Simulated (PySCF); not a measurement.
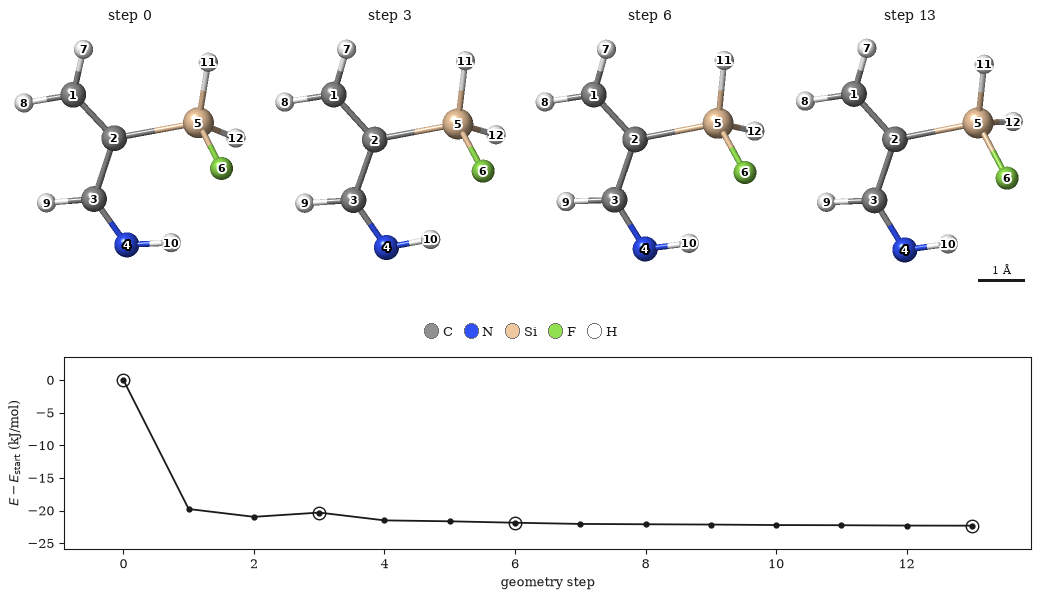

Frames of a relaxation of C3H6FNSi, marked on the history of the run. Style: ball-and-stick. Shown at a tilt.

The start comes from GFN2-xTB. Its atoms were then displaced at random by about 0.01 Å.

Theory: PBE0-D3(BJ)/def2-SVP geometry optimisation, gas phase (PySCF 2.14.0, density-fitted response routines). 

> What happens along the run?

After 13 geometry steps the energy has fallen by 22.3 kJ/mol. The largest move after the best rigid fit is that of H12, 0.38 Å. Largest moves by element: H 0.38 Å, F 0.36 Å, N 0.18 Å, C 0.05 Å, Si 0.02 Å. Near-neighbour distances that change, for instance: Si5–H12 1.444 → 1.489 Å, Si5–H11 1.448 → 1.488 Å, C3–H9 1.067 → 1.106 Å, C3–N4 1.238 → 1.270 Å. Bond angles that change, for instance: C3–N4–H10 119.5° → 111.4°, F6–Si5–H11 104.0° → 109.1°, H11–Si5–H12 115.4° → 111.3°. Cost: 78 s on 1 thread of Arm Neoverse V1, with other jobs on the host. From step 0 to 3: H atoms move most (0.09 Å), energy −20.3 kJ/mol. From step 3 to 6: H10 moves most (0.13 Å), energy −1.55 kJ/mol. From step 6 to 13: F6 moves most (0.23 Å), energy −0.45 kJ/mol.
